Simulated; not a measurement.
## Geometry relaxation of CH5FSi2

- system: CH5FSi2, SMILES C[Si](F)=[SiH2]
- method: RKS BHLYP-D4/def2-SVP

It belongs to a series of runs on one base structure; here: end point A relaxed.

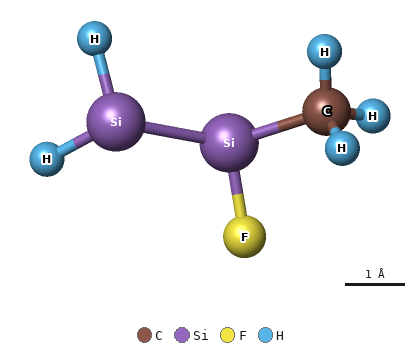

**Figure 1.** The starting structure (ball-and-stick view, seen at a tilt). Bond lengths as drawn: C–H 1.09 Å, C–Si 1.90 Å, F–Si 1.64 Å, H–Si 1.47 to 1.48 Å and Si–Si 2.22 Å.

The input
```yaml
crystal:
  periodic: [false, false, false]
  atoms:
    - { symbol: C, position_ang: [0.05007, 1.26379, -1.01974] }
    - { symbol: Si, position_ang: [0.3445, -0.4904, -0.34738] }
    - { symbol: F, position_ang: [1.98322, -0.51045, -0.32215] }
    - { symbol: Si, position_ang: [-0.45762, -1.20094, 1.59389] }
    - { symbol: H, position_ang: [0.3417, 1.34248, -2.06476] }
    - { symbol: H, position_ang: [0.63595, 1.99133, -0.46166] }
    - { symbol: H, position_ang: [-0.99685, 1.54209, -0.94561] }
    - { symbol: H, position_ang: [0.01409, -2.51743, 2.06085] }
    - { symbol: H, position_ang: [-1.91506, -1.42048, 1.50656] }
basis:
  gaussian: { orbitals: def2-SVP }
hamiltonian:
  xc: bhlyp
  dispersion: d4
relax:
  f_tol: 0.015
  max_steps: 40
```

Hardware: 1 CPU thread, shared host.

Command:
```bash
dft run input.yaml --threads 1 --pin off --max-ram 2048MiB --backend cpu --events-out ev --progress --plain --runs-dir out
```

Log
```
Error: YAML parse error: error: line 16 column 7: hamiltonian.xc: unknown variant `bhlyp`, expected one of `lda`, `lda-pw`, `pw92`, `pbe`, `pbesol`, `rpbe`, `revpbe`, `blyp`, `pbe0`, `revpbe0`, `b3lyp`, `b3lyp5`, `hse06`, `wpbeh`, `hiss`, `lc_wpbe`, `cam_b3lyp`, `hf`, `r2scan`, `r2scanh`, `r2scan0`, `r2scan50`
  --> <input>:16:7
   |
14 |   gaussian: { orbitals: def2-SVP }
15 | hamiltonian:
16 |   xc: bhlyp
   |       ^ hamiltonian.xc: unknown variant `bhlyp`, expected one of `lda`, `lda-pw`, `pw92`, `pbe`, `pbesol`, `rpbe`, `revpbe`, `blyp`, `pbe0`, `revpbe0`, `b3lyp`, `b3lyp5`, `hse06`, `wpbeh`, `hiss`, `lc_wpbe`, `cam_b3lyp`, `hf`, `r2scan`, `r2scanh`, `r2scan0`, `r2scan50`
17 |   dispersion: d4
18 | relax:
   |
```

Outcome

| quantity | value |
| --- | --- |
| outcome | refused by the program |

What went wrong

The program refused the input: “YAML parse error: error: line 16 column 7: hamiltonian.xc: unknown variant `bhlyp`, expected one of `lda`, `lda-pw`, `pw92`, `pbe`, `pbesol`, `rpbe`, `revpbe`, `blyp`, `pbe0`, `revpbe0`, `b3lyp`, `b3lyp5`, `hse06`, `wpbeh`, `hiss`, `lc_wpbe`, `cam_b3lyp`, `hf`, `r2scan`, `r2scanh`, `r2scan0`, `r2scan50` --> …”

Timing: the BHLYP-D4/def2-SVP relaxation behind this (9 atoms in its input) lasted 0.02 s of wall time on one thread (processor not recorded). The program was a development build.
